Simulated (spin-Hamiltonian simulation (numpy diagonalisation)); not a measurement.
# Which parameter changed? EPR of Cr⁵⁺

Both are simulated powder spectra of Cr⁵⁺ at 9.3 GHz, from spin Hamiltonians that differ in one respect. Spectrum 1 has spin S = 1/2; g⊥ = 1.9675 and g∥ = 1.9858; A⊥(⁵³Cr) = 23.2 MHz and A∥(⁵³Cr) = 99.6 MHz for the 9.5 % of Cr atoms that are ⁵³Cr; six neighbouring H atoms with an isotropic coupling of 52.3 MHz and a dipolar one of 14.0 MHz to ¹H.

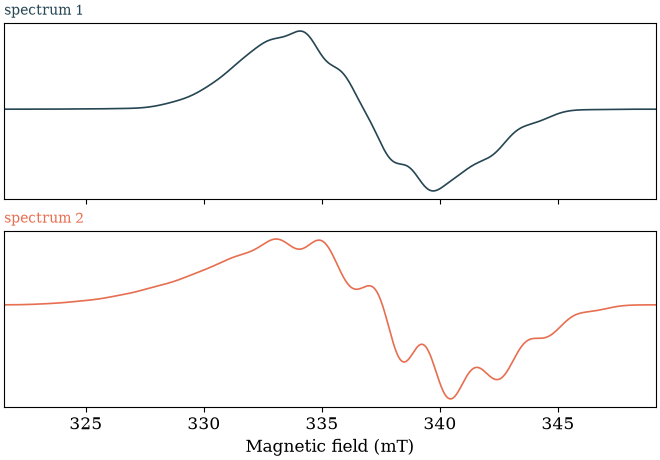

**Which parameter differs in spectrum 2?**

One sample has natural isotopes, the other (second curve) is enriched in ⁵³Cr, whose nuclear spin is 3/2. In the enriched sample the intensity moves into the four hyperfine components.
